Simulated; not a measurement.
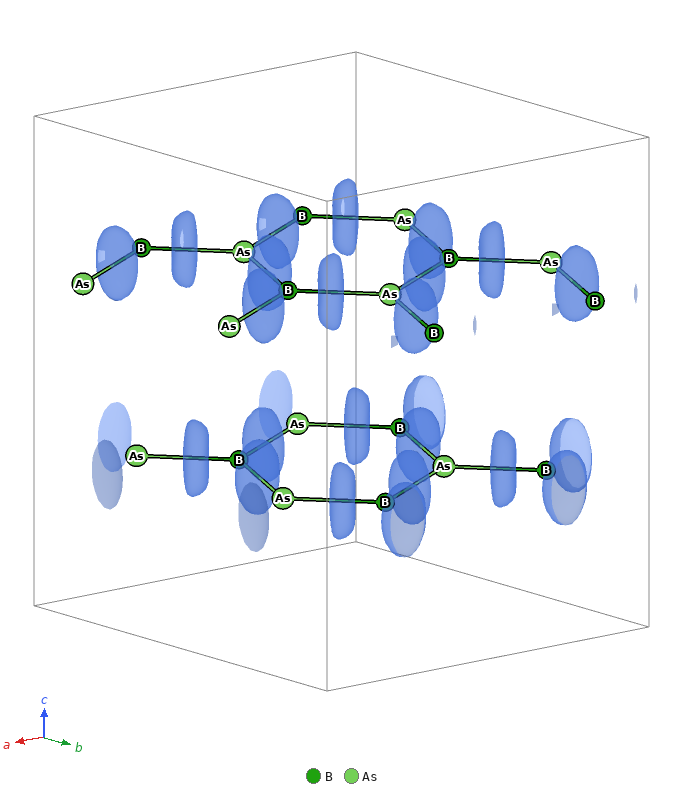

The picture shows: BAs (slab). Isosurface of the electron localisation function at 0.8 (blue), seen at an oblique angle. Only the valence region is drawn (cores and ρ < 0.01 e/Å³ removed). Sticks mark near contacts.

A point of a scan over the structure, not its minimum.

Level of theory: DFT PBE+D3(BJ), scalar-relativistic, plane waves, PAW.

Describe the localisation domains.

The surface consists of six regions between bonded As–B atoms (shared pairs), counted in one cell of 4 atoms. Counts are for one cell; the picture repeats the cell along the surface. Along the contacts the grid gives the following. B–As (1.95 Å): the ELF peaks at about 0.90 between the atoms, as expected for a covalent bond.

Cost: a run of the PBE+D3(BJ) relaxation behind this (4 atoms in its input) took 35 s of wall time on one thread of Arm Neoverse V2, with a peak memory of 0.44 GiB. The host was shared, so the time is rough. The program was a development build.
